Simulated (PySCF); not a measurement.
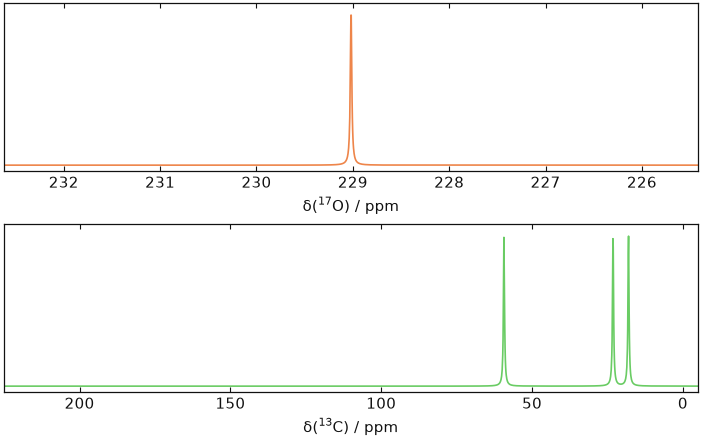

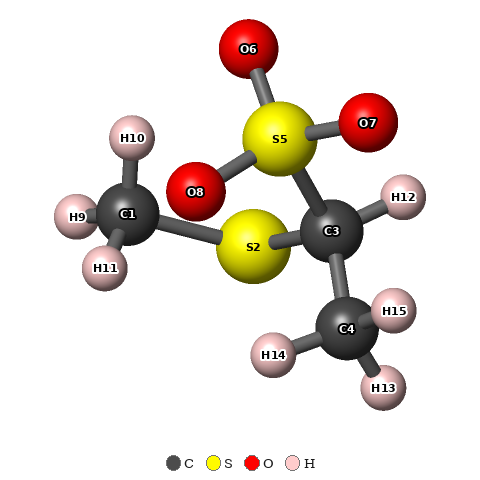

Spectrum and numbered structure of C₃H₇O₃S₂⁻, SMILES CS[C@H](C)S(=O)(=O)[O-]. GIAO shifts, PBE0/pcSseg-1, PySCF, at a GFN2-xTB geometry (no frequency check), against H₂O for ¹⁷O and TMS for ¹³C computed at the same level (¹⁷O: a single water molecule, while the usual scale starts at liquid water and gives values some tens of ppm lower). Gas phase, fully decoupled, line heights follow the number of nuclei, widths are arbitrary (no quadrupolar broadening); values of one conformer, averaged over methyl-type rotors and exact or near symmetry; other conformers aren't averaged in.

Where does the ¹⁷O line lie?

Answer. At 229.0 ppm (O6, O7 and O8).

Which atoms give which ¹³C line?

Answer.
```csv
δ (ppm),nuclei,atoms
59.3,1,C3
23.2,1,C4
18.0,1,C1
```

Caveats: the tight-binding geometry is rougher than a DFT one and adds to the error; an anion in a basis that has no diffuse functions.

Time and hardware: the PBE0/pcSseg-1 NMR shielding run behind this (15 atoms in its input) needed 26 s on one thread of Arm Neoverse V1, with a peak memory of 0.88 GiB. The host was shared with other jobs, which can slow a run.
